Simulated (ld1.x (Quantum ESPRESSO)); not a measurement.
# Scandium: generating and testing an RRKJ potential, part 2 of 2

Do these settings give a usable potential? It is generated, then checked for transferability, scattering, ghosts and hardness.

ld1.x (Quantum ESPRESSO) 7.5; PBE, scalar-relativistic. Step numbers count through all parts.

## Step 3: Testing the new file in other configurations

File Sc.test.in:

```
 &input
   title='Sc', zed=21., rel=1, dft='PBE', iswitch=2,
   config='[Ar] 3d1 4s1.5 4p0.5'
 /
 &test
   file_pseudo='Sc.UPF', nconf=8,
   configts(1)='3p6 3d1 4s1.5 4p0.5',
   configts(2)='3p6 3d1 4s2 4p0',
   configts(3)='3p6 3d1 4s1 4p0',
   configts(4)='3p6 3d1 4s0 4p0',
   configts(5)='3p6 3d0 4s2 4p1',
   configts(6)='3p5 3d1 4s2 4p0',
   configts(7)='3p6 3d1 4s1 4p1',
   configts(8)='3p6 3d2 4s0 4p0'
 /
```

On the command line:

```sh
$ ld1.x < Sc.test.in > Sc.test.out
```

Sc.test.out, the pseudopotential blocks:

```text
     ---------------------- Testing the pseudopotential ----------------------

     Sc
     scalar relativistic calculation

     atomic number is 21.00   valence charge is  9.00
     dft =PBE   lsd =0 sic =0 latt =0  beta=0.20 tr2=1.0E-14
     mesh =1173 r(mesh) = 100.03074 xmin = -7.00 dx = 0.01250

     n l     nl             e AE (Ry)        e PS (Ry)    De AE-PS (Ry)
     2 1     3P   1( 6.00)       -2.51953       -2.51953       -0.00000
     3 2     3D   1( 1.00)       -0.28033       -0.28033        0.00000
     1 0     4S   1( 1.50)       -0.33401       -0.33401       -0.00000
     3 1     4P   1( 0.50)       -0.12967       -0.09939       -0.03028  !

     eps = 8.1E-15  iter = 14

     Etot =   -1528.013941 Ry,    -764.006970 Ha,  -20789.688765 eV
     Etotps =   -77.206301 Ry,     -38.603151 Ha,   -1050.445243 eV

     Ekin =      30.795856 Ry,      15.397928 Ha,     418.998971 eV
     Encl =     -75.519072 Ry,     -37.759536 Ha,   -1027.489324 eV
     Ehrt =      44.376763 Ry,      22.188381 Ha,     603.776613 eV
     Ecxc =     -29.273685 Ry,     -14.636843 Ha,    -398.288776 eV
     (Ecc =     -18.560445 Ry,      -9.280223 Ha,    -252.527720 eV)
     Epseu=     -47.586163 Ry,     -23.793081 Ha,    -647.442727 eV

     ---------------------- End of pseudopotential test ----------------------

     ---------------------- Testing the pseudopotential ----------------------

     Sc
     scalar relativistic calculation

     atomic number is 21.00   valence charge is  9.00
     dft =PBE   lsd =0 sic =0 latt =0  beta=0.20 tr2=1.0E-14
     mesh =1173 r(mesh) = 100.03074 xmin = -7.00 dx = 0.01250

     n l     nl             e AE (Ry)        e PS (Ry)    De AE-PS (Ry)
     2 1     3P   1( 6.00)       -2.47136       -2.45359       -0.01777  !
     3 2     3D   1( 1.00)       -0.23765       -0.22087       -0.01678  !
     1 0     4S   1( 2.00)       -0.30744       -0.29588       -0.01156  !
     3 1     4P   1( 0.00)       -0.10784       -0.07307       -0.03477  !

     eps = 5.4E-15  iter = 15

     Etot =   -1528.114898 Ry,    -764.057449 Ha,  -20791.062354 eV
     Etotps =   -77.320695 Ry,     -38.660347 Ha,   -1052.001645 eV
     dEtot_ae =      -0.100957 Ry
     dEtot_ps =      -0.114393 Ry,   Delta E=       0.013437 Ry

     Ekin =      30.606106 Ry,      15.303053 Ha,     416.417285 eV
     Encl =     -76.122050 Ry,     -38.061025 Ha,   -1035.693253 eV
     Ehrt =      44.921758 Ry,      22.460879 Ha,     611.191658 eV
     Ecxc =     -29.320414 Ry,     -14.660207 Ha,    -398.924554 eV
     (Ecc =     -18.560445 Ry,      -9.280223 Ha,    -252.527720 eV)
     Epseu=     -47.406095 Ry,     -23.703047 Ha,    -644.992780 eV

     ---------------------- End of pseudopotential test ----------------------

     ---------------------- Testing the pseudopotential ----------------------

     Sc
     scalar relativistic calculation

     atomic number is 21.00   valence charge is  9.00
     dft =PBE   lsd =0 sic =0 latt =0  beta=0.20 tr2=1.0E-14
     mesh =1173 r(mesh) = 100.03074 xmin = -7.00 dx = 0.01250

     n l     nl             e AE (Ry)        e PS (Ry)    De AE-PS (Ry)
     2 1     3P   1( 6.00)       -2.98553       -2.96142       -0.02411  !
     3 2     3D   1( 1.00)       -0.73259       -0.71226       -0.02033  !
     1 0     4S   1( 1.00)       -0.71496       -0.70947       -0.00549  !
     3 1     4P   1( 0.00)       -0.46454       -0.41198       -0.05257  !

     eps = 1.5E-15  iter = 12

     Etot =   -1527.608007 Ry,    -763.804003 Ha,  -20784.165754 eV
     Etotps =   -76.822650 Ry,     -38.411325 Ha,   -1045.225405 eV
     dEtot_ae =       0.405934 Ry
     dEtot_ps =       0.383651 Ry,   Delta E=       0.022283 Ry

     Ekin =      30.837195 Ry,      15.418598 Ha,     419.561417 eV
     Encl =     -71.524704 Ry,     -35.762352 Ha,    -973.143175 eV
     Ehrt =      40.688946 Ry,      20.344473 Ha,     553.601319 eV
     Ecxc =     -29.008997 Ry,     -14.504499 Ha,    -394.687511 eV
     (Ecc =     -18.560445 Ry,      -9.280223 Ha,    -252.527720 eV)
     Epseu=     -47.815091 Ry,     -23.907546 Ha,    -650.557455 eV

     ---------------------- End of pseudopotential test ----------------------

     ---------------------- Testing the pseudopotential ----------------------

     Sc
     scalar relativistic calculation

     atomic number is 21.00   valence charge is  9.00
     dft =PBE   lsd =0 sic =0 latt =0  beta=0.20 tr2=1.0E-14
     mesh =1173 r(mesh) = 100.03074 xmin = -7.00 dx = 0.01250

     n l     nl             e AE (Ry)        e PS (Ry)    De AE-PS (Ry)
     2 1     3P   1( 6.00)       -3.59787       -3.56713       -0.03074  !
     3 2     3D   1( 1.00)       -1.31651       -1.29246       -0.02405  !
     1 0     4S   1( 0.00)       -1.16788       -1.17297        0.00509  !
     3 1     4P   1( 0.00)       -0.86361       -0.79767       -0.06594  !

     eps = 1.1E-16  iter =  9

     Etot =   -1526.669560 Ry,    -763.334780 Ha,  -20771.397535 eV
     Etotps =   -75.886013 Ry,     -37.943007 Ha,   -1032.481808 eV
     dEtot_ae =       1.344381 Ry
     dEtot_ps =       1.320288 Ry,   Delta E=       0.024092 Ry

     Ekin =      31.053285 Ry,      15.526643 Ha,     422.501473 eV
     Encl =     -66.136774 Ry,     -33.068387 Ha,    -899.836652 eV
     Ehrt =      36.176114 Ry,      18.088057 Ha,     492.201110 eV
     Ecxc =     -28.676795 Ry,     -14.338397 Ha,    -390.167669 eV
     (Ecc =     -18.560445 Ry,      -9.280223 Ha,    -252.527720 eV)
     Epseu=     -48.301844 Ry,     -24.150922 Ha,    -657.180070 eV

     ---------------------- End of pseudopotential test ----------------------

     ---------------------- Testing the pseudopotential ----------------------

     Sc
     scalar relativistic calculation

     atomic number is 21.00   valence charge is  9.00
     dft =PBE   lsd =0 sic =0 latt =0  beta=0.20 tr2=1.0E-14
     mesh =1173 r(mesh) = 100.03074 xmin = -7.00 dx = 0.01250

     n l     nl             e AE (Ry)        e PS (Ry)    De AE-PS (Ry)
     2 1     3P   1( 6.00)       -2.90052       -2.96732        0.06680  !
     3 2     3D   1( 0.00)       -0.58118       -0.63020        0.04901  !
     1 0     4S   1( 2.00)       -0.43001       -0.44205        0.01203  !
     3 1     4P   1( 1.00)       -0.18508       -0.14190       -0.04317  !

     eps = 7.5E-15  iter = 22

     Etot =   -1527.860286 Ry,    -763.930143 Ha,  -20787.598180 eV
     Etotps =   -77.013400 Ry,     -38.506700 Ha,   -1047.820693 eV
     dEtot_ae =       0.153655 Ry
     dEtot_ps =       0.192901 Ry,   Delta E=      -0.039246 Ry

     Ekin =      26.511144 Ry,      13.255572 Ha,     360.702492 eV
     Encl =     -73.267732 Ry,     -36.633866 Ha,    -996.858271 eV
     Ehrt =      41.179722 Ry,      20.589861 Ha,     560.278662 eV
     Ecxc =     -28.707266 Ry,     -14.353633 Ha,    -390.582255 eV
     (Ecc =     -18.560445 Ry,      -9.280223 Ha,    -252.527720 eV)
     Epseu=     -42.729269 Ry,     -21.364634 Ha,    -581.361320 eV

     ---------------------- End of pseudopotential test ----------------------

     ---------------------- Testing the pseudopotential ----------------------

     Sc
     scalar relativistic calculation

     atomic number is 21.00   valence charge is  9.00
     dft =PBE   lsd =0 sic =0 latt =0  beta=0.20 tr2=1.0E-14
     mesh =1173 r(mesh) = 100.03074 xmin = -7.00 dx = 0.01250

     n l     nl             e AE (Ry)        e PS (Ry)    De AE-PS (Ry)
     2 1     3P   1( 5.00)       -3.47299       -3.49314        0.02015  !
     3 2     3D   1( 1.00)       -1.12452       -1.12770        0.00318
     1 0     4S   1( 2.00)       -0.84732       -0.82873       -0.01859  !
     3 1     4P   1( 0.00)       -0.55672       -0.46261       -0.09412  !

     eps = 9.4E-15  iter = 13

     Etot =   -1525.161927 Ry,    -762.580964 Ha,  -20750.885146 eV
     Etotps =   -74.363821 Ry,     -37.181910 Ha,   -1011.771326 eV
     dEtot_ae =       2.852013 Ry
     dEtot_ps =       2.842480 Ry,   Delta E=       0.009533 Ry

     Ekin =      28.827286 Ry,      14.413643 Ha,     392.215204 eV
     Encl =     -69.191848 Ry,     -34.595924 Ha,    -941.403057 eV
     Ehrt =      37.015357 Ry,      18.507679 Ha,     503.619594 eV
     Ecxc =     -28.201767 Ry,     -14.100884 Ha,    -383.704588 eV
     (Ecc =     -18.560445 Ry,      -9.280223 Ha,    -252.527720 eV)
     Epseu=     -42.812849 Ry,     -21.406424 Ha,    -582.498480 eV

     ---------------------- End of pseudopotential test ----------------------

     ---------------------- Testing the pseudopotential ----------------------

     Sc
     scalar relativistic calculation

     atomic number is 21.00   valence charge is  9.00
     dft =PBE   lsd =0 sic =0 latt =0  beta=0.20 tr2=1.0E-14
     mesh =1173 r(mesh) = 100.03074 xmin = -7.00 dx = 0.01250

     n l     nl             e AE (Ry)        e PS (Ry)    De AE-PS (Ry)
     2 1     3P   1( 6.00)       -2.56557       -2.58359        0.01802  !
     3 2     3D   1( 1.00)       -0.32086       -0.33743        0.01657  !
     1 0     4S   1( 1.00)       -0.35816       -0.36826        0.01010  !
     3 1     4P   1( 1.00)       -0.14936       -0.12288       -0.02648  !

     eps = 9.8E-15  iter = 18

     Etot =   -1527.910635 Ry,    -763.955318 Ha,  -20788.283225 eV
     Etotps =   -77.086267 Ry,     -38.543133 Ha,   -1048.812093 eV
     dEtot_ae =       0.103305 Ry
     dEtot_ps =       0.120034 Ry,   Delta E=      -0.016729 Ry

     Ekin =      30.998925 Ry,      15.499463 Ha,     421.761864 eV
     Encl =     -74.941946 Ry,     -37.470973 Ha,   -1019.637117 eV
     Ehrt =      43.861062 Ry,      21.930531 Ha,     596.760154 eV
     Ecxc =     -29.234460 Ry,     -14.617230 Ha,    -397.755087 eV
     (Ecc =     -18.560445 Ry,      -9.280223 Ha,    -252.527720 eV)
     Epseu=     -47.769849 Ry,     -23.884924 Ha,    -649.941906 eV

     ---------------------- End of pseudopotential test ----------------------

     ---------------------- Testing the pseudopotential ----------------------

     Sc
     scalar relativistic calculation

     atomic number is 21.00   valence charge is  9.00
     dft =PBE   lsd =0 sic =0 latt =0  beta=0.20 tr2=1.0E-14
     mesh =1173 r(mesh) = 100.03074 xmin = -7.00 dx = 0.01250

     n l     nl             e AE (Ry)        e PS (Ry)    De AE-PS (Ry)
     2 1     3P   1( 6.00)       -2.69478       -2.65420       -0.04057  !
     3 2     3D   1( 2.00)       -0.51085       -0.48839       -0.02246  !
     1 0     4S   1( 0.00)       -0.61797       -0.62645        0.00848  !
     3 1     4P   1( 0.00)       -0.39320       -0.36757       -0.02564  !

     eps = 7.9E-15  iter = 13

     Etot =   -1527.557947 Ry,    -763.778973 Ha,  -20783.484654 eV
     Etotps =   -76.747745 Ry,     -38.373872 Ha,   -1044.206262 eV
     dEtot_ae =       0.455994 Ry
     dEtot_ps =       0.458557 Ry,   Delta E=      -0.002563 Ry

     Ekin =      33.899217 Ry,      16.949609 Ha,     461.222350 eV
     Encl =     -73.076497 Ry,     -36.538248 Ha,    -994.256387 eV
     Ehrt =      43.005574 Ry,      21.502787 Ha,     585.120648 eV
     Ecxc =     -29.437885 Ry,     -14.718943 Ha,    -400.522834 eV
     (Ecc =     -18.560445 Ry,      -9.280223 Ha,    -252.527720 eV)
     Epseu=     -51.138155 Ry,     -25.569077 Ha,    -695.770039 eV

     ---------------------- End of pseudopotential test ----------------------
```

Excitation and ionisation energies from 3p6 3d1 4s1.5 4p0.5, with the error of the potential.

```csv
valence configuration,charge,ΔE all-electron (eV),error AE − PS (meV)
3p6 3d1 4s2 4p0,0,-1.374,+183
3p6 3d1 4s1 4p0,+1,5.523,+303
3p6 3d1 4s0 4p0,+2,18.291,+328
3p6 3d0 4s2 4p1,0,2.091,-534
3p5 3d1 4s2 4p0,+1,38.804,+130
3p6 3d1 4s1 4p1,0,1.406,-228
3p6 3d2 4s0 4p0,+1,6.204,-35
```

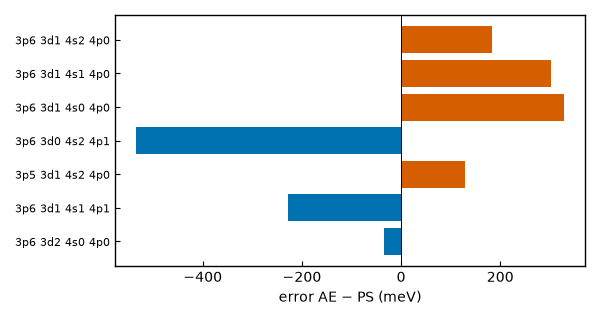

Error of the potential in each test configuration.

## Step 4: Scattering by logarithmic derivatives

Taken from the files of the generation run. The phase is arctan(r·u′/u) with u = r·R, unwrapped, with energies in Ry. A pole is an energy at which the radial function vanishes at the test radius. The pseudo phase is shifted by a multiple of π to meet the all-electron one at the reference energy. Levels narrower than the energy grid can be missing from the poles. The last column is the largest difference on the grid between −1 and +1 Ry.

| channel | radius (bohr) | reference (Ry) | poles AE | poles PS | window around the reference with phases within 0.05 rad (Ry) | largest difference near zero (rad) |
| --- | --- | --- | --- | --- | --- | --- |
| s | 2.62 | -0.33 | -4.05, 2.68 | 1.75 | -3.7 to 0.3 | 0.073 |
| p | 2.62 | -2.52 | -2.43, 3.58 | -2.42 | -2.6 to -1.1 | 1.336 |
| d | 2.62 | -0.28 | 0.08, 4.83 | 0.12 | below 0.4 | 0.115 |

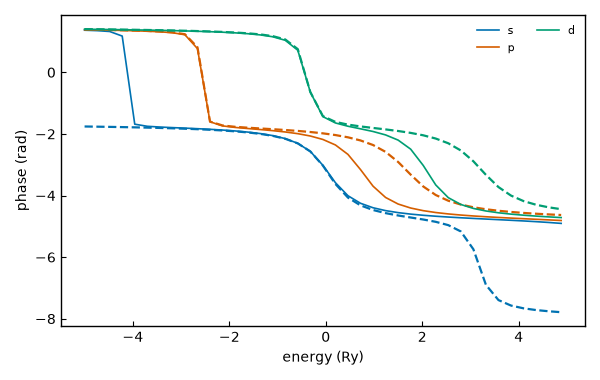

All-electron (solid) and pseudo (dashed) phases against energy.

## Step 5: Plane-wave convergence, by spherical Bessel functions

A separate test, outside the generator: the pseudo-atom's Hamiltonian at the reference potential is diagonalised in spherical Bessel functions j_l(qr) that vanish at 20 bohr, with q² up to the cutoff.

All-electron valence levels (Ry): 3p -2.5195, 4p -0.1297, 3d -0.2803, 4s -0.3340. The lowest levels of each channel (Ry) by cutoff; the last column sums, over occupied levels, occupation times the distance from the level at 400 Ry. A positive value at high cutoff is not a bound level.

```
cutoff (Ry)     p #1     p #2     d #1     s #1    f #1  Σ f·Δε (mRy)
          8  -1.1708  -0.0765   0.0187  -0.3304  0.0874        8408.3
         18  -2.3822  -0.0976   0.0160  -0.3335  0.0874        1122.1
         30  -2.5162  -0.0993   0.0008  -0.3339  0.0874         301.7
         50  -2.5195  -0.0993  -0.1964  -0.3340  0.0874          84.2
         70  -2.5195  -0.0993  -0.2705  -0.3340  0.0874           9.9
         90  -2.5196  -0.0993  -0.2799  -0.3340  0.0874           0.4
        110  -2.5196  -0.0993  -0.2803  -0.3340  0.0874           0.0
        400  -2.5196  -0.0993  -0.2804  -0.3340  0.0874           0.0
```

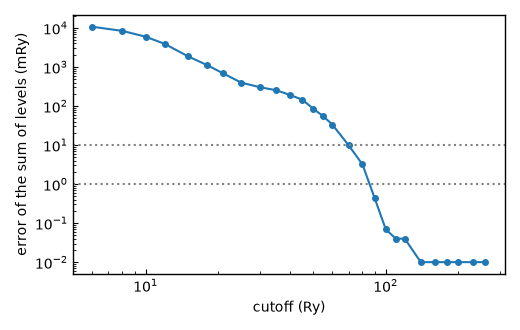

Occupation-weighted error of the valence levels against the cutoff; the dotted lines mark 10 and 1 mRy.

The sum stays within 10 mRy from 70 Ry and within 1 mRy from 90 Ry. The sum leaves out empty levels, which can need more. Ghost test: no level below the all-electron spectrum of its channel (p, d, s, f tested).

## Step 6: Summary of results

This closing draws on all 2 parts.

```
                                                quantity                          value
               cutoffs for 10 and 1 mRy, occupied levels                70 Ry and 90 Ry
                                            bound ghosts                     none found
                       largest miss of a reference level                   412 meV (4p)
                            largest test error (AE − PS)  -534 meV, for 3p6 3d0 4s2 4p1
largest phase difference near zero energy, channels read                      1.336 rad
```

**Reading.** Already in the reference configuration the 4p level is off by 412 meV; it has no partial wave or projector of its own. By total energies transferability is poor: the largest error is 534 meV on 2.1 eV, for 3p6 3d0 4s2 4p1. The potential is of middling hardness: the looser tolerance needs 70 Ry. The slowest occupied level is 3d: taken alone it needs 90 Ry to come within 1 mRy, against 35 Ry for 3p. The Bessel-basis test finds no level below the valence levels. Near zero energy the largest phase difference among the channels read is 1.34 rad, in the p channel.

The calculation behind this took 1.4 s on one thread (processor not recorded).
